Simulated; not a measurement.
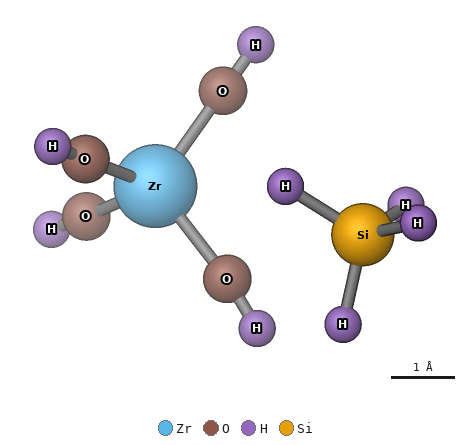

Figure 1. The structure as given in the input (ball-and-stick view, seen at a tilt). Sticks mark near contacts.

# ZrSiH8O4: nudged elastic band (part 1 of 2)

ZrSiH8O4, computed with RHF/def2-SVP.

The run did not end well. It belongs to a series of runs on one base structure; here: band between the two ends.

### The input
```yaml
crystal:
  periodic: [false, false, false]
  atoms:
    - { symbol: Zr, position_ang: [-0.583164, -0.588007, 0.130539] }
    - { symbol: O, position_ang: [-0.990297, -0.708914, 2.017788] }
    - { symbol: H, position_ang: [-1.167588, -0.748333, 2.938661] }
    - { symbol: O, position_ang: [1.291971, -0.140841, -0.098762] }
    - { symbol: H, position_ang: [2.211783, -0.061773, -0.268888] }
    - { symbol: O, position_ang: [-1.673844, 0.786839, -0.684556] }
    - { symbol: H, position_ang: [-2.203031, 1.449871, -1.085936] }
    - { symbol: O, position_ang: [-0.947661, -2.288957, -0.716086] }
    - { symbol: H, position_ang: [-1.155288, -3.114626, -1.110971] }
    - { symbol: Si, position_ang: [2.163828, 2.990815, 1.330989] }
    - { symbol: H, position_ang: [3.301519, 2.043265, 1.269642] }
    - { symbol: H, position_ang: [1.679471, 3.284092, -0.036379] }
    - { symbol: H, position_ang: [2.627819, 4.251485, 1.960834] }
    - { symbol: H, position_ang: [1.070281, 2.417684, 2.146424] }
basis:
  gaussian: { orbitals: def2-SVP }
hamiltonian:
  xc: hf
neb:
  order_check: false
  images: 7
  f_tol: 0.05
  max_iterations: 60
  final_atoms:
    - { symbol: Zr, position_ang: [0.12256055, 0.1991393, -0.0711302] }
    - { symbol: O, position_ang: [0.94018165, -0.56112994, 2.07544807] }
    - { symbol: H, position_ang: [0.17976695, -0.88186346, 2.54740003] }
    - { symbol: O, position_ang: [1.57016224, -0.80768611, -0.85781266] }
    - { symbol: H, position_ang: [2.18400142, -1.38350375, -1.27401705] }
    - { symbol: O, position_ang: [-0.80379211, 1.00201897, -1.55146634] }
    - { symbol: H, position_ang: [-1.16049949, 1.44532932, -2.2982723] }
    - { symbol: O, position_ang: [-1.37687529, -0.68673828, 0.88488649] }
    - { symbol: H, position_ang: [-2.28285616, -0.8745126, 0.70462944] }
    - { symbol: Si, position_ang: [1.0463215, 2.66423832, 1.04504164] }
    - { symbol: H, position_ang: [1.944736, 2.45694204, 2.23533413] }
    - { symbol: H, position_ang: [1.83225124, 3.53360611, 0.11740328] }
    - { symbol: H, position_ang: [-0.05849633, 3.53152443, 1.56750367] }
    - { symbol: H, position_ang: [1.48833684, -0.06476435, 2.66835081] }
  initial_path:
    images:
      - { positions_ang: [[-0.583164, -0.588007, 0.130539], [-0.990297, -0.708914, 2.017788], [-1.167588, -0.748333, 2.938661], [1.291971, -0.140841, -0.098762], [2.211783, -0.061773, -0.268888], [-1.673844, 0.786839, -0.684556], [-2.203031, 1.449871, -1.085936], [-0.947661, -2.288957, -0.716086], [-1.155288, -3.114626, -1.110971], [2.163828, 2.990815, 1.330989], [3.301519, 2.043265, 1.269642], [1.679471, 3.284092, -0.036379], [2.627819, 4.251485, 1.960834], [1.070281, 2.417684, 2.146424]] }
      - { positions_ang: [[-0.43190343, -0.4431142, 0.0966752], [-0.73412773, -0.53977641, 2.1170743], [-1.09136688, -0.64863068, 2.89238393], [1.46123793, -0.08853231, -0.24996128], [2.23852, -0.26396589, -0.40950535], [-1.50951909, 1.00296401, -0.68153753], [-2.14392392, 1.43456414, -1.0375983], [-0.93463168, -2.14784824, -0.71368658], [-1.1987598, -2.88943005, -0.81738786], [1.99019192, 2.82739521, 1.23035587], [3.12916509, 2.01149168, 1.38566661], [1.74476451, 3.23994413, -0.08196749], [2.1165039, 3.98021027, 1.90547226], [0.98964817, 2.09732835, 2.15731519]] }
      - { positions_ang: [[-0.28064287, -0.29822139, 0.0628114], [-0.47795846, -0.37063882, 2.21636061], [-1.01514575, -0.54892836, 2.84610686], [1.63050486, -0.03622362, -0.40116056], [2.26525699, -0.46615878, -0.55012269], [-1.34519418, 1.21908903, -0.67851905], [-2.08481683, 1.41925727, -0.98926059], [-0.92160235, -2.00673948, -0.71128715], [-1.2422316, -2.6642341, -0.52380471], [1.81655583, 2.66397542, 1.12972274], [2.95681119, 1.97971835, 1.50169123], [1.81005803, 3.19579626, -0.12755598], [1.60518881, 3.70893554, 1.85011053], [0.90901534, 1.77697269, 2.16820638]] }
      - { positions_ang: [[-0.1293823, -0.15332859, 0.0289476], [-0.2217892, -0.20150124, 2.31564691], [-0.93892463, -0.44922604, 2.79982978], [1.79977178, 0.01608507, -0.55235984], [2.29199399, -0.66835167, -0.69074004], [-1.18086926, 1.43521404, -0.67550058], [-2.02570975, 1.40395041, -0.94092289], [-0.90857303, -1.86563073, -0.70888773], [-1.2857034, -2.43903815, -0.23022157], [1.64291975, 2.50055563, 1.02908962], [2.78445728, 1.94794503, 1.61771584], [1.87535154, 3.15164838, -0.17314446], [1.09387371, 3.43766081, 1.79474879], [0.8283825, 1.45661704, 2.17909757]] }
      - { positions_ang: [[0.02187827, -0.00843578, -0.0049162], [0.03438007, -0.03236365, 2.41493321], [-0.8627035, -0.34952372, 2.75355271], [1.96903871, 0.06839376, -0.70355912], [2.31873098, -0.87054456, -0.83135739], [-1.01654435, 1.65133906, -0.67248211], [-1.96660266, 1.38864354, -0.89258519], [-0.8955437, -1.72452197, -0.7064883], [-1.3291752, -2.2138422, 0.06336158], [1.46928367, 2.33713584, 0.92845649], [2.61210338, 1.91617171, 1.73374045], [1.94064506, 3.10750051, -0.21873295], [0.58255861, 3.16638608, 1.73938705], [0.74774967, 1.13626138, 2.18998876]] }
      - { positions_ang: [[0.04704884, 0.04345799, -0.0214697], [0.26083047, -0.16455522, 2.33006193], [-0.60208589, -0.48260866, 2.70201454], [1.86931959, -0.15062621, -0.7421225], [2.28504859, -0.99878436, -0.9420223], [-0.96335629, 1.48900903, -0.89222817], [-1.76507687, 1.40281499, -1.24400696], [-1.0158766, -1.46507605, -0.30864461], [-1.56759544, -1.8790098, 0.22367854], [1.36354313, 2.41891146, 0.95760278], [2.44526153, 2.05136429, 1.85913887], [1.9135466, 3.21402691, -0.13469889], [0.42229488, 3.25767067, 1.69641621], [0.93289646, 0.83600495, 2.30957927]] }
      - { positions_ang: [[0.07221941, 0.09535176, -0.0380232], [0.48728086, -0.2967468, 2.24519064], [-0.34146828, -0.61569359, 2.65047637], [1.76960047, -0.36964617, -0.78068589], [2.2513662, -1.12702416, -1.05268722], [-0.91016823, 1.32667901, -1.11197423], [-1.56355108, 1.41698643, -1.59542874], [-1.1362095, -1.20563013, 0.08919909], [-1.80601568, -1.5441774, 0.38399551], [1.25780258, 2.50068708, 0.98674906], [2.27841969, 2.18655688, 1.98453729], [1.88644815, 3.32055331, -0.05066484], [0.26203114, 3.34895525, 1.65344536], [1.11804325, 0.53574852, 2.42916978]] }
      - { positions_ang: [[0.09738998, 0.14724553, -0.0545767], [0.71373126, -0.42893837, 2.16031936], [-0.08085066, -0.74877853, 2.5989382], [1.66988135, -0.58866614, -0.81924927], [2.21768381, -1.25526395, -1.16335213], [-0.85698017, 1.16434899, -1.33172029], [-1.36202528, 1.43115788, -1.94685052], [-1.25654239, -0.9461842, 0.48704279], [-2.04443592, -1.209345, 0.54431247], [1.15206204, 2.5824627, 1.01589535], [2.11157785, 2.32174946, 2.10993571], [1.85934969, 3.42707971, 0.03336922], [0.1017674, 3.44023984, 1.61047452], [1.30319004, 0.23549209, 2.5487603]] }
      - { positions_ang: [[0.12256055, 0.1991393, -0.0711302], [0.94018165, -0.56112994, 2.07544807], [0.17976695, -0.88186346, 2.54740003], [1.57016224, -0.80768611, -0.85781266], [2.18400142, -1.38350375, -1.27401705], [-0.80379211, 1.00201897, -1.55146634], [-1.16049949, 1.44532932, -2.2982723], [-1.37687529, -0.68673828, 0.88488649], [-2.28285616, -0.8745126, 0.70462944], [1.0463215, 2.66423832, 1.04504164], [1.944736, 2.45694204, 2.23533413], [1.83225124, 3.53360611, 0.11740328], [-0.05849633, 3.53152443, 1.56750367], [1.48833684, -0.06476435, 2.66835081]] }
```

Machine: 4 threads of Intel Xeon @ 2.50GHz (Skylake/Cascade Lake), 16 GiB of memory available, shared host.

Launched with:
```bash
dft run input.yaml --threads 4 --pin off --max-ram 5120MiB --backend cpu --events-out ev --progress --plain --runs-dir out
```

### Log
```
Engine: dft, x86_64-unknown-linux-gnu
Functional definition: HF
  exchange = exact_x
  correlation = 0
1519 factors; integrals over basis functions are off by at most 6.5e-4 eV
mean field evaluation 1: about -17392.0398 eV, gradient 7.1e1 eV
mean field evaluation 2: about -17392.1356 eV, gradient 7.2e1 eV
mean field evaluation 4: about -17401.4273 eV, gradient 3.4e0 eV
mean field evaluation 8: about -17401.5084 eV, gradient 6.9e-2 eV
mean field -17401.50840661 eV, -639.4936387768 hartree, gradient 8.3e-5 eV, S^2 0.000000; 0 other end points of the search recorded, 0 dependent functions left out
the calculation of the forces begins
reference -17401.50840661 eV, -639.4936387768 hartree; 33, 33 occupied and 112, 112 virtual orbitals, 1519 factors
1521 factors; integrals over basis functions are off by at most 7.9e-4 eV
mean field evaluation 16: about -17400.0923 eV, gradient 4.2e0 eV
mean field -17400.16767270 eV, -639.4443677145 hartree, gradient 1.2e-5 eV, S^2 0.000000; 0 other end points of the search recorded, 0 dependent functions left out
[... from here on the field's lines of each further geometry are left out, up to the last ...]
NEB iter   1: max|band force component| = 2.162e1 eV/Å  barrier→ = 6.8486 eV  barrier← = 5.5079 eV  Δτ_max = 0.2000 Å  (297 SCF iters)
NEB iter   2: max|band force component| = 3.234e0 eV/Å  barrier→ = 3.9651 eV  barrier← = 2.6243 eV  Δτ_max = 0.2000 Å  (242 SCF iters)
NEB iter   3: max|band force component| = 1.620e0 eV/Å  barrier→ = 3.0772 eV  barrier← = 1.7364 eV  Δτ_max = 0.2000 Å  (236 SCF iters)
NEB iter   4: max|band force component| = 6.308e0 eV/Å  barrier→ = 2.9218 eV  barrier← = 1.5810 eV  Δτ_max = 0.1004 Å  (262 SCF iters)
NEB iter   5: max|band force component| = 1.128e0 eV/Å  barrier→ = 2.2076 eV  barrier← = 0.8669 eV  Δτ_max = 0.2000 Å  (242 SCF iters)
NEB iter   6: max|band force component| = 7.581e-1 eV/Å  barrier→ = 2.0144 eV  barrier← = 0.6737 eV  Δτ_max = 0.1995 Å  (250 SCF iters)
NEB iter   7: max|band force component| = 1.760e0 eV/Å  barrier→ = 2.2289 eV  barrier← = 0.8882 eV  Δτ_max = 0.1011 Å  (264 SCF iters)
NEB iter   8: max|band force component| = 6.426e-1 eV/Å  barrier→ = 1.9455 eV  barrier← = 0.6048 eV  Δτ_max = 0.1999 Å  (248 SCF iters)
NEB iter   9: max|band force component| = 1.092e0 eV/Å  barrier→ = 1.8278 eV  barrier← = 0.4871 eV  Δτ_max = 0.1033 Å  (244 SCF iters)
NEB iter  10: max|band force component| = 1.792e0 eV/Å  barrier→ = 1.8492 eV  barrier← = 0.5085 eV  CI = image 4  Δτ_max = 0.2000 Å  (246 SCF iters)
NEB iter  11: max|band force component| = 1.332e0 eV/Å  barrier→ = 1.8803 eV  barrier← = 0.5395 eV  CI = image 5  Δτ_max = 0.2000 Å  (252 SCF iters)
NEB iter  12: max|band force component| = 7.299e-1 eV/Å  barrier→ = 2.0529 eV  barrier← = 0.7122 eV  CI = image 5  Δτ_max = 0.1841 Å  (249 SCF iters)
NEB iter  13: max|band force component| = 1.856e0 eV/Å  barrier→ = 2.1214 eV  barrier← = 0.7807 eV  CI = image 5  Δτ_max = 0.1009 Å  (231 SCF iters)
NEB iter  14: max|band force component| = 2.121e0 eV/Å  barrier→ = 2.1591 eV  barrier← = 0.8183 eV  CI = image 5  Δτ_max = 0.2000 Å  (235 SCF iters)
NEB iter  15: max|band force component| = 2.597e0 eV/Å  barrier→ = 2.2452 eV  barrier← = 0.9045 eV  CI = image 5  Δτ_max = 0.1995 Å  (244 SCF iters)
NEB iter  16: max|band force component| = 3.060e0 eV/Å  barrier→ = 2.3305 eV  barrier← = 0.9898 eV  CI = image 5  Δτ_max = 0.1987 Å  (242 SCF iters)
NEB iter  17: max|band force component| = 3.456e0 eV/Å  barrier→ = 2.3714 eV  barrier← = 1.0306 eV  CI = image 5  Δτ_max = 0.2000 Å  (242 SCF iters)
NEB iter  18: max|band force component| = 3.651e0 eV/Å  barrier→ = 2.4173 eV  barrier← = 1.0766 eV  CI = image 5  Δτ_max = 0.2000 Å  (247 SCF iters)
NEB iter  19: max|band force component| = 3.378e0 eV/Å  barrier→ = 2.4130 eV  barrier← = 1.0723 eV  CI = image 5  Δτ_max = 0.2000 Å  (254 SCF iters)
NEB iter  20: max|band force component| = 2.474e0 eV/Å  barrier→ = 2.3266 eV  barrier← = 0.9858 eV  CI = image 5  Δτ_max = 0.1999 Å  (254 SCF iters)
NEB iter  21: max|band force component| = 3.499e0 eV/Å  barrier→ = 2.4580 eV  barrier← = 1.1173 eV  CI = image 5  Δτ_max = 0.2000 Å  (271 SCF iters)
NEB iter  22: max|band force component| = 3.010e0 eV/Å  barrier→ = 2.3522 eV  barrier← = 1.0115 eV  CI = image 5  Δτ_max = 0.2000 Å  (255 SCF iters)
NEB iter  23: max|band force component| = 3.093e0 eV/Å  barrier→ = 2.4740 eV  barrier← = 1.1333 eV  CI = image 5  Δτ_max = 0.1991 Å  (256 SCF iters)
NEB iter  24: max|band force component| = 2.889e0 eV/Å  barrier→ = 2.3336 eV  barrier← = 0.9929 eV  CI = image 5  Δτ_max = 0.1983 Å  (263 SCF iters)
NEB iter  25: max|band force component| = 2.747e0 eV/Å  barrier→ = 2.5261 eV  barrier← = 1.1853 eV  CI = image 5  Δτ_max = 0.1974 Å  (263 SCF iters)
NEB iter  26: max|band force component| = 2.699e0 eV/Å  barrier→ = 2.4382 eV  barrier← = 1.0974 eV  CI = image 5  Δτ_max = 0.2000 Å  (263 SCF iters)
NEB iter  27: max|band force component| = 2.267e0 eV/Å  barrier→ = 2.5328 eV  barrier← = 1.1921 eV  CI = image 5  Δτ_max = 0.1987 Å  (263 SCF iters)
NEB iter  28: max|band force component| = 2.244e0 eV/Å  barrier→ = 2.6269 eV  barrier← = 1.2862 eV  CI = image 5  Δτ_max = 0.1985 Å  (263 SCF iters)
NEB iter  29: max|band force component| = 2.487e0 eV/Å  barrier→ = 2.6995 eV  barrier← = 1.3587 eV  CI = image 5  Δτ_max = 0.1998 Å  (261 SCF iters)
NEB iter  30: max|band force component| = 2.638e0 eV/Å  barrier→ = 2.7682 eV  barrier← = 1.4274 eV  CI = image 5  Δτ_max = 0.1986 Å  (261 SCF iters)
NEB iter  31: max|band force component| = 2.715e0 eV/Å  barrier→ = 2.8617 eV  barrier← = 1.5210 eV  CI = image 5  Δτ_max = 0.1980 Å  (256 SCF iters)
NEB iter  32: max|band force component| = 2.679e0 eV/Å  barrier→ = 2.9677 eV  barrier← = 1.6270 eV  CI = image 5  Δτ_max = 0.1998 Å  (261 SCF iters)
NEB iter  33: max|band force component| = 2.646e0 eV/Å  barrier→ = 2.9735 eV  barrier← = 1.6327 eV  CI = image 5  Δτ_max = 0.1966 Å  (261 SCF iters)
NEB iter  34: max|band force component| = 2.577e0 eV/Å  barrier→ = 2.8483 eV  barrier← = 1.5076 eV  CI = image 5  Δτ_max = 0.1993 Å  (262 SCF iters)
NEB iter  35: max|band force component| = 2.457e0 eV/Å  barrier→ = 2.5420 eV  barrier← = 1.2013 eV  CI = image 5  Δτ_max = 0.2000 Å  (259 SCF iters)
NEB iter  36: max|band force component| = 1.971e0 eV/Å  barrier→ = 2.4002 eV  barrier← = 1.0595 eV  CI = image 5  Δτ_max = 0.2000 Å  (262 SCF iters)
NEB iter  37: max|band force component| = 2.158e0 eV/Å  barrier→ = 2.3039 eV  barrier← = 0.9632 eV  CI = image 5  Δτ_max = 0.2000 Å  (271 SCF iters)
NEB iter  38: max|band force component| = 2.077e0 eV/Å  barrier→ = 2.0354 eV  barrier← = 0.6947 eV  CI = image 5  Δτ_max = 0.2000 Å  (266 SCF iters)
NEB iter  39: max|band force component| = 2.389e0 eV/Å  barrier→ = 1.9972 eV  barrier← = 0.6565 eV  CI = image 5  Δτ_max = 0.1959 Å  (272 SCF iters)
NEB iter  40: max|band force component| = 2.237e0 eV/Å  barrier→ = 1.8006 eV  barrier← = 0.4599 eV  CI = image 5  Δτ_max = 0.1982 Å  (262 SCF iters)
NEB iter  41: max|band force component| = 1.877e0 eV/Å  barrier→ = 1.6087 eV  barrier← = 0.2680 eV  CI = image 5  Δτ_max = 0.2000 Å  (266 SCF iters)
NEB iter  42: max|band force component| = 1.364e0 eV/Å  barrier→ = 1.5496 eV  barrier← = 0.2089 eV  CI = image 7  Δτ_max = 0.2000 Å  (261 SCF iters)
NEB iter  43: max|band force component| = 2.594e0 eV/Å  barrier→ = 1.6425 eV  barrier← = 0.3017 eV  CI = image 5  Δτ_max = 0.0997 Å  (271 SCF iters)
NEB iter  44: max|band force component| = 1.793e0 eV/Å  barrier→ = 1.5807 eV  barrier← = 0.2400 eV  CI = image 5  Δτ_max = 0.2000 Å  (263 SCF iters)
NEB iter  45: max|band force component| = 1.474e0 eV/Å  barrier→ = 1.6008 eV  barrier← = 0.2601 eV  CI = image 6  Δτ_max = 0.2000 Å  (268 SCF iters)
NEB iter  46: max|band force component| = 1.139e0 eV/Å  barrier→ = 1.5917 eV  barrier← = 0.2509 eV  CI = image 4  Δτ_max = 0.2000 Å  (263 SCF iters)
NEB iter  47: max|band force component| = 8.988e-1 eV/Å  barrier→ = 1.5656 eV  barrier← = 0.2248 eV  CI = image 6  Δτ_max = 0.1017 Å  (259 SCF iters)
NEB iter  48: max|band force component| = 9.327e-1 eV/Å  barrier→ = 1.6082 eV  barrier← = 0.2674 eV  CI = image 4  Δτ_max = 0.1018 Å  (253 SCF iters)
NEB iter  49: max|band force component| = 6.449e-1 eV/Å  barrier→ = 1.5430 eV  barrier← = 0.2022 eV  CI = image 7  Δτ_max = 0.2000 Å  (257 SCF iters)
NEB iter  50: max|band force component| = 1.111e0 eV/Å  barrier→ = 1.8792 eV  barrier← = 0.5384 eV  CI = image 4  Δτ_max = 0.1997 Å  (262 SCF iters)
NEB iter  51: max|band force component| = 8.806e-1 eV/Å  barrier→ = 1.6280 eV  barrier← = 0.2872 eV  CI = image 4  Δτ_max = 0.1997 Å  (262 SCF iters)
NEB iter  52: max|band force component| = 9.286e-1 eV/Å  barrier→ = 1.5425 eV  barrier← = 0.2018 eV  CI = image 7  Δτ_max = 0.2000 Å  (263 SCF iters)
NEB iter  53: max|band force component| = 1.923e0 eV/Å  barrier→ = 1.8757 eV  barrier← = 0.5350 eV  CI = image 4  Δτ_max = 0.1034 Å  (266 SCF iters)
NEB iter  54: max|band force component| = 8.850e-1 eV/Å  barrier→ = 1.8087 eV  barrier← = 0.4680 eV  CI = image 4  Δτ_max = 0.1994 Å  (249 SCF iters)
NEB iter  55: max|band force component| = 1.031e0 eV/Å  barrier→ = 1.7030 eV  barrier← = 0.3622 eV  CI = image 4  Δτ_max = 0.1993 Å  (253 SCF iters)
NEB iter  56: max|band force component| = 1.448e0 eV/Å  barrier→ = 1.6764 eV  barrier← = 0.3356 eV  CI = image 4  Δτ_max = 0.2000 Å  (255 SCF iters)
NEB iter  57: max|band force component| = 1.743e0 eV/Å  barrier→ = 1.7037 eV  barrier← = 0.3630 eV  CI = image 4  Δτ_max = 0.1987 Å  (259 SCF iters)
NEB iter  58: max|band force component| = 1.948e0 eV/Å  barrier→ = 1.8322 eV  barrier← = 0.4915 eV  CI = image 4  Δτ_max = 0.2000 Å  (259 SCF iters)
NEB iter  59: max|band force component| = 2.071e0 eV/Å  barrier→ = 2.3225 eV  barrier← = 0.9818 eV  CI = image 4  Δτ_max = 0.1999 Å  (260 SCF iters)
the calculation of the forces begins
reference -17400.11506999 eV, -639.4424346006 hartree; 33, 33 occupied and 112, 112 virtual orbitals, 1522 factors
these checks for a lower state are left out or cut short: starts, cluster_reference, orbital_swaps, neighbouring_geometries, increment
1521 factors; integrals over basis functions are off by at most 1.1e-3 eV
mean field -17399.96687608 eV, -639.4369885747 hartree, gradient 1.8e-5 eV, S^2 0.000000; 0 other end points of the search recorded, 0 dependent functions left out
the calculation of the forces begins
reference -17399.96687608 eV, -639.4369885747 hartree; 33, 33 occupied and 112, 112 virtual orbitals, 1521 factors
NEB iter  60: max|band force component| = 8.846e-1 eV/Å  barrier→ = 2.7892 eV  barrier← = 1.4485 eV  CI = image 4  Δτ_max = 0.1981 Å  (253 SCF iters)
```

Timing: the run behind this (14 atoms in its input) lasted 20 min of wall time on 4 threads of Intel Xeon Platinum 8259CL (Skylake/Cascade Lake). The machine was shared, and the program was a development build.
